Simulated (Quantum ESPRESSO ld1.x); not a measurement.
## Atomic calculation for Fm

- system: the neutral fermium atom in the configuration [Xe] 4f14 5d10 5f12 6s1 6p6 6f1 7s2 (high spin).
- method: scalar-relativistic Kohn-Sham, LDA (Slater exchange, Perdew-Zunger correlation), spin-polarised, spherical densities, point nucleus (Quantum ESPRESSO ld1.x 7.5)

### Input
```
 &input
    zed=100.0,
    iswitch=1,
    rel=1,
    lsd=1,
    dft='PZ',
    config='[Xe] 4f14 5d10 5f12 6s1 6p6 7s2 6f1',
    verbosity='high',
    prefix='ld1',
    max_out_wfc=37,
    file_charge='ld1.rho',
 /
```

Hardware: 1 CPU thread, shared host.

Run as:
```bash
OMP_NUM_THREADS=1 ld1.x < ld1.in > ld1.out
```

### Log
```
     Program LD1 v.7.5 starts

     --------------------------- All-electron run ----------------------------

     scalar relativistic calculation

     atomic number is100.00
     dft =PZ   lsd =1 sic =0 latt =0  beta=0.20 tr2=1.0E-14
     Exchange-correlation= PZ
                           (   1   1   0   0   0   0   0)
     mesh =2153 r(mesh) = 100.56757 a.u. xmin = -8.00 dx = 0.00800
     1 Ry =  13.60569312 eV, c = 137.03599908

     n l     nl                  e(Ry)          e(Ha)          e(eV)
     1 0     1S 1( 1.00)  -10503.042536366   -5251.521268183-142901.1736075
     2 0     2S 1( 1.00)   -2030.095384383   -1015.047692192 -27620.8548103
     2 1     2P 1( 3.00)   -1628.006476175    -814.003238087 -22150.1565171
     3 0     3S 1( 1.00)    -526.271036592    -263.135518296  -7160.2822234
     3 1     3P 1( 3.00)    -416.932134728    -208.466067364  -5672.6506782
     4 0     4S 1( 1.00)    -140.800028363     -70.400014182  -1915.6819776
     4 1     4P 1( 3.00)    -105.266160077     -52.633080038  -1432.2190702
     3 2     3D 1( 5.00)    -334.935274157    -167.467637078  -4557.0265562
     5 0     5S 1( 1.00)     -32.983459076     -16.491729538   -448.7628223
     5 1     5P 1( 3.00)     -21.569478812     -10.784739406   -293.4677095
     4 2     4D 1( 5.00)     -74.053375326     -37.026687663  -1007.5474994
     4 3     4F 1( 7.00)     -42.460182108     -21.230091054   -577.7002077
     5 2     5D 1( 5.00)     -10.880241168      -5.440120584   -148.0332224
     5 3     5F 1( 7.00)      -1.196710906      -0.598355453    -16.2820813
     6 0     6S 1( 1.00)      -5.253942257      -2.626971128    -71.4835260
     6 1     6P 1( 3.00)      -2.584030649      -1.292015324    -35.1575280
     7 0     7S 1( 1.00)      -0.707606644      -0.353803322     -9.6274788
     6 3     6F 1( 1.00)      -0.033539891      -0.016769945     -0.4563335
     1 0     1S 2( 1.00)  -10503.034213254   -5251.517106627-142901.0603658
     2 0     2S 2( 1.00)   -2030.089577212   -1015.044788606 -27620.7757997
     2 1     2P 2( 3.00)   -1628.001042931    -814.000521466 -22150.0825940
     3 0     3S 2( 1.00)    -526.246459272    -263.123229636  -7159.9478319
     3 1     3P 2( 3.00)    -416.906492826    -208.453246413  -5672.3018024
     4 0     4S 2( 1.00)    -140.779038877     -70.389519439  -1915.3964011
     4 1     4P 2( 3.00)    -105.245674491     -52.622837245  -1431.9403496
     3 2     3D 2( 5.00)    -334.913623791    -167.456811896  -4556.7319880
     5 0     5S 2( 1.00)     -32.910185644     -16.455092822   -447.7658865
     5 1     5P 2( 3.00)     -21.479577194     -10.739788597   -292.2445357
     4 2     4D 2( 5.00)     -74.030983995     -37.015491998  -1007.2428498
     4 3     4F 2( 7.00)     -42.432063358     -21.216031679   -577.3176326
     5 2     5D 2( 5.00)     -10.773514026      -5.386757013   -146.5811257
     5 3     5F 2( 5.00)      -1.081684812      -0.540842406    -14.7170716
     6 0     6S 2( 0.00)      -5.132696048      -2.566348024    -69.8338873
     6 1     6P 2( 3.00)      -2.494970637      -1.247485318    -33.9458048
     7 0     7S 2( 1.00)      -0.695711187      -0.347855594     -9.4656329
     6 3     6F 2( 0.00)      -0.022503050      -0.011251525     -0.3061696

     final scf error:  4.2E-15 reached in  36 iterations

     Etot =  -69429.051435 Ry,  -34714.525718 Ha, -944630.367650 eV
     Total magnetization:    4.00 Bohr mag.

     Ekin =   85297.801512 Ry,   42648.900756 Ha, 1160535.711433 eV
     Encl = -179114.251230 Ry,  -89557.125615 Ha,-2436973.536191 eV
     Eh   =   25455.330149 Ry,   12727.665074 Ha,  346337.410348 eV
     Exc  =   -1067.931866 Ry,    -533.965933 Ha,  -14529.953239 eV

     normalization and overlap integrals

     s(1S/1S) =  1.000000  <r> =   0.0120  <r2> =    0.0002  r(max) =   0.0069
     s(1S/2S) = -0.067246
     s(1S/3S) = -0.029144
     s(1S/4S) = -0.014979
     s(1S/5S) = -0.007819
     s(1S/6S) = -0.003511
     s(1S/7S) = -0.001199
     s(2S/2S) =  1.000000  <r> =   0.0502  <r2> =    0.0030  r(max) =   0.0422
     s(2S/3S) = -0.019562
     s(2S/4S) = -0.009546
     s(2S/5S) = -0.004919
     s(2S/6S) = -0.002202
     s(2S/7S) = -0.000752
     s(2P/2P) =  1.000000  <r> =   0.0481  <r2> =    0.0028  r(max) =   0.0371
     s(2P/3P) = -0.014278
     s(2P/4P) = -0.006668
     s(2P/5P) = -0.003300
     s(2P/6P) = -0.001290
     s(3S/3S) =  1.000000  <r> =   0.1300  <r2> =    0.0194  r(max) =   0.1204
     s(3S/4S) = -0.007159
     s(3S/5S) = -0.003533
     s(3S/6S) = -0.001566
     s(3S/7S) = -0.000534
     s(3P/3P) =  1.000000  <r> =   0.1364  <r2> =    0.0216  r(max) =   0.1253
     s(3P/4P) = -0.005747
     s(3P/5P) = -0.002724
     s(3P/6P) = -0.001056
     s(4S/4S) =  1.000000  <r> =   0.2792  <r2> =    0.0879  r(max) =   0.2658
     s(4S/5S) = -0.002638
     s(4S/6S) = -0.001135
     s(4S/7S) = -0.000385
     s(4P/4P) =  1.000000  <r> =   0.3050  <r2> =    0.1056  r(max) =   0.2902
     s(4P/5P) = -0.002088
     s(4P/6P) = -0.000788
     s(3D/3D) =  1.000000  <r> =   0.1247  <r2> =    0.0182  r(max) =   0.1026
     s(3D/4D) = -0.004220
     s(3D/5D) = -0.001788
     s(5S/5S) =  1.000000  <r> =   0.5658  <r2> =    0.3579  r(max) =   0.5416
     s(5S/6S) = -0.000788
     s(5S/7S) = -0.000264
     s(5P/5P) =  1.000000  <r> =   0.6434  <r2> =    0.4647  r(max) =   0.6107
     s(5P/6P) = -0.000537
     s(4D/4D) =  1.000000  <r> =   0.3151  <r2> =    0.1141  r(max) =   0.2925
     s(4D/5D) = -0.001543
     s(4F/4F) =  1.000000  <r> =   0.3048  <r2> =    0.1079  r(max) =   0.2493
     s(4F/5F) = -0.000829
     s(4F/6F) = -0.000008
     s(5D/5D) =  1.000000  <r> =   0.7435  <r2> =    0.6279  r(max) =   0.6776
     s(5F/5F) =  1.000000  <r> =   1.0783  <r2> =    1.4187  r(max) =   0.8276
     s(5F/6F) = -0.000004
     s(6S/6S) =  1.000000  <r> =   1.2382  <r2> =    1.7128  r(max) =   1.1307
     s(6S/7S) = -0.000147
     s(6P/6P) =  1.000000  <r> =   1.5643  <r2> =    2.7566  r(max) =   1.3810
     s(7S/7S) =  1.000000  <r> =   3.2568  <r2> =   11.8937  r(max) =   2.8600
     s(6F/6F) =  1.000000  <r> =  16.4506  <r2> =  296.8857  r(max) =  15.4689
     s(1S/1S) =  1.000000  <r> =   0.0120  <r2> =    0.0002  r(max) =   0.0069
     s(1S/2S) = -0.067246
     s(1S/3S) = -0.029145
     s(1S/4S) = -0.014978
     s(1S/5S) = -0.007826
     s(1S/6S) = -0.003496
     s(1S/7S) = -0.001186
     s(2S/2S) =  1.000000  <r> =   0.0502  <r2> =    0.0030  r(max) =   0.0422
     s(2S/3S) = -0.019563
     s(2S/4S) = -0.009545
     s(2S/5S) = -0.004923
     s(2S/6S) = -0.002193
     s(2S/7S) = -0.000743
     s(2P/2P) =  1.000000  <r> =   0.0481  <r2> =    0.0028  r(max) =   0.0371
     s(2P/3P) = -0.014278
     s(2P/4P) = -0.006668
     s(2P/5P) = -0.003304
     s(2P/6P) = -0.001273
     s(3S/3S) =  1.000000  <r> =   0.1300  <r2> =    0.0194  r(max) =   0.1204
     s(3S/4S) = -0.007159
     s(3S/5S) = -0.003536
     s(3S/6S) = -0.001560
     s(3S/7S) = -0.000528
     s(3P/3P) =  1.000000  <r> =   0.1364  <r2> =    0.0216  r(max) =   0.1253
     s(3P/4P) = -0.005748
     s(3P/5P) = -0.002727
     s(3P/6P) = -0.001041
     s(4S/4S) =  1.000000  <r> =   0.2792  <r2> =    0.0879  r(max) =   0.2658
     s(4S/5S) = -0.002640
     s(4S/6S) = -0.001130
     s(4S/7S) = -0.000381
     s(4P/4P) =  1.000000  <r> =   0.3050  <r2> =    0.1055  r(max) =   0.2902
     s(4P/5P) = -0.002090
     s(4P/6P) = -0.000777
     s(3D/3D) =  1.000000  <r> =   0.1247  <r2> =    0.0182  r(max) =   0.1026
     s(3D/4D) = -0.004220
     s(3D/5D) = -0.001791
     s(5S/5S) =  1.000000  <r> =   0.5655  <r2> =    0.3575  r(max) =   0.5416
     s(5S/6S) = -0.000785
     s(5S/7S) = -0.000261
     s(5P/5P) =  1.000000  <r> =   0.6428  <r2> =    0.4639  r(max) =   0.6058
     s(5P/6P) = -0.000531
     s(4D/4D) =  1.000000  <r> =   0.3151  <r2> =    0.1140  r(max) =   0.2925
     s(4D/5D) = -0.001546
     s(4F/4F) =  1.000000  <r> =   0.3047  <r2> =    0.1078  r(max) =   0.2493
     s(4F/5F) = -0.000827
     s(4F/6F) = -0.000009
     s(5D/5D) =  1.000000  <r> =   0.7426  <r2> =    0.6263  r(max) =   0.6776
     s(5F/5F) =  1.000000  <r> =   1.0883  <r2> =    1.4549  r(max) =   0.8211
     s(5F/6F) = -0.000003
     s(6S/6S) =  1.000000  <r> =   1.2427  <r2> =    1.7262  r(max) =   1.1307
     s(6S/7S) = -0.000145
     s(6P/6P) =  1.000000  <r> =   1.5791  <r2> =    2.8119  r(max) =   1.3810
     s(7S/7S) =  1.000000  <r> =   3.2848  <r2> =   12.0952  r(max) =   2.8830
     s(6F/6F) =  1.000000  <r> =  17.6622  <r2> =  345.1995  r(max) =  16.3598

     ------------------------ End of All-electron run ------------------------
```

### Orbitals

| orbital | occupation | energy (eV) | ⟨r⟩ (bohr) | outer maximum (bohr) |
| --- | --- | --- | --- | --- |
| 1s up | 1 | −142901.2 | 0.01197 | 0.00690 |
| 1s down | 1 | −142901.1 | 0.01197 | 0.00690 |
| 2s up | 1 | −27620.9 | 0.05023 | 0.0422 |
| 2s down | 1 | −27620.8 | 0.05023 | 0.0422 |
| 2p up | 3 | −22150.2 | 0.04812 | 0.0371 |
| 2p down | 3 | −22150.1 | 0.04812 | 0.0371 |
| 3s up | 1 | −7160.3 | 0.1300 | 0.120 |
| 3s down | 1 | −7159.9 | 0.1300 | 0.120 |
| 3p up | 3 | −5672.7 | 0.1364 | 0.125 |
| 3p down | 3 | −5672.3 | 0.1364 | 0.125 |
| 3d up | 5 | −4557.0 | 0.1247 | 0.103 |
| 3d down | 5 | −4556.7 | 0.1247 | 0.103 |
| 4s up | 1 | −1915.7 | 0.2792 | 0.266 |
| 4s down | 1 | −1915.4 | 0.2792 | 0.266 |
| 4p up | 3 | −1432.2 | 0.3050 | 0.290 |
| 4p down | 3 | −1431.9 | 0.3050 | 0.290 |
| 4d up | 5 | −1007.5 | 0.3151 | 0.292 |
| 4d down | 5 | −1007.2 | 0.3151 | 0.292 |
| 4f up | 7 | −577.700 | 0.3048 | 0.249 |
| 4f down | 7 | −577.318 | 0.3047 | 0.249 |
| 5s up | 1 | −448.763 | 0.5658 | 0.542 |
| 5s down | 1 | −447.766 | 0.5655 | 0.542 |
| 5p up | 3 | −293.468 | 0.6434 | 0.611 |
| 5p down | 3 | −292.245 | 0.6428 | 0.606 |
| 5d up | 5 | −148.033 | 0.7435 | 0.678 |
| 5d down | 5 | −146.581 | 0.7426 | 0.678 |
| 6s up | 1 | −71.484 | 1.238 | 1.13 |
| 6s down | 0 | −69.834 | 1.243 | 1.13 |
| 6p up | 3 | −35.158 | 1.564 | 1.38 |
| 6p down | 3 | −33.946 | 1.579 | 1.38 |
| 5f up | 7 | −16.282 | 1.078 | 0.828 |
| 5f down | 5 | −14.717 | 1.088 | 0.821 |
| 7s up | 1 | −9.627 | 3.257 | 2.86 |
| 7s down | 1 | −9.466 | 3.285 | 2.88 |
| 6f up | 1 | −0.456 | 16.45 | 15.5 |
| 6f down | 0 | −0.306 | 17.66 | 16.4 |

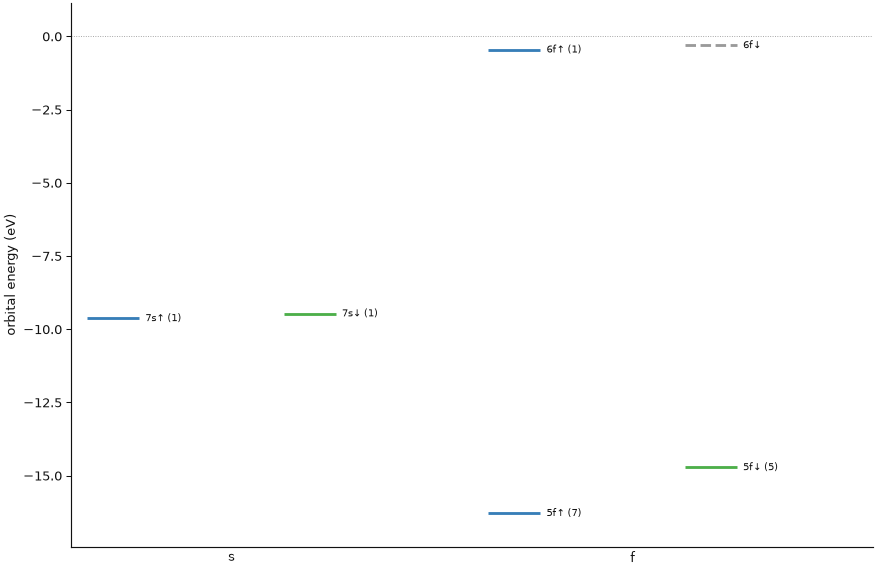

The outer levels are drawn by angular momentum (occupations in brackets, up spins at the left of each column and down spins at the right, empty levels dashed). The highest occupied level is 6f up at −0.456 eV. The highest 3 occupied levels, from the top down, are 6f up (−0.456 eV), 7s down (−9.47 eV), 7s up (−9.63 eV). The lowest empty level drawn is 6f down at −0.306 eV. The largest exchange splitting (down less up) among the shells drawn in both spins is that of 5f, 1.57 eV. The open 5f and 6s shells lie under a filled one.

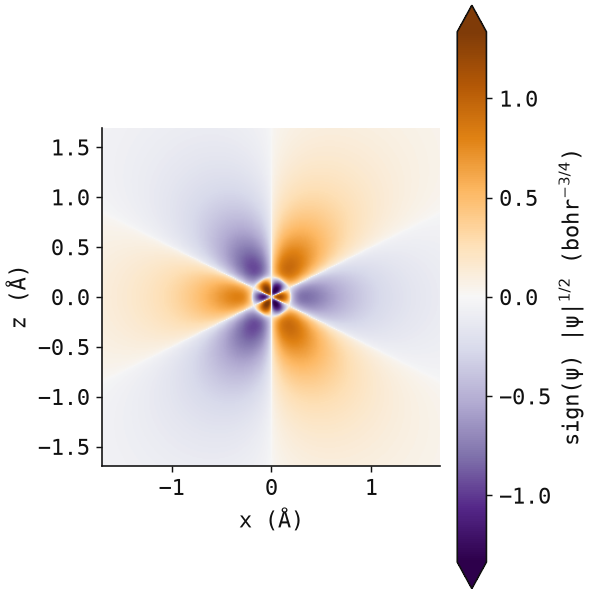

One occupied orbital of up spin is shown. In the xz plane through the nucleus, the colour gives the signed square root of ψ. (1 bohr = 0.529 Å.) The radial function comes from the spherical calculation and is multiplied by a real spherical harmonic; the overall sign is chosen so that the largest lobe of P(r) is positive; at the scalar-relativistic level it is the large component. It is 5f(xz²) of up spin. It has the nodal plane yz and two cones about z and 1 radial node, at r = 0.370 bohr. The outermost maximum of P² lies at 0.828 bohr, ⟨r⟩ = 1.08 bohr, 90 % of the charge lies within 1.72 bohr, and the eigenvalue is −16.3 eV, with 7 electrons in the shell for this spin.

### Summary

| quantity | value |
| --- | --- |
| outcome | converged |
| total energy | −34714.5257 hartree |
| kinetic energy | 42648.9008 hartree |
| electron–nucleus energy | −89557.1256 hartree |
| Hartree energy | 12727.6651 hartree |
| exchange–correlation energy | −533.965933 hartree |
| radius at density 0.001 e/bohr³ | 4.65 bohr |
| SCF iterations | 36 |
| wall time | 1.2 s |

Hardware: one thread of Intel Xeon at 2.6 GHz. The machine was shared with other jobs.
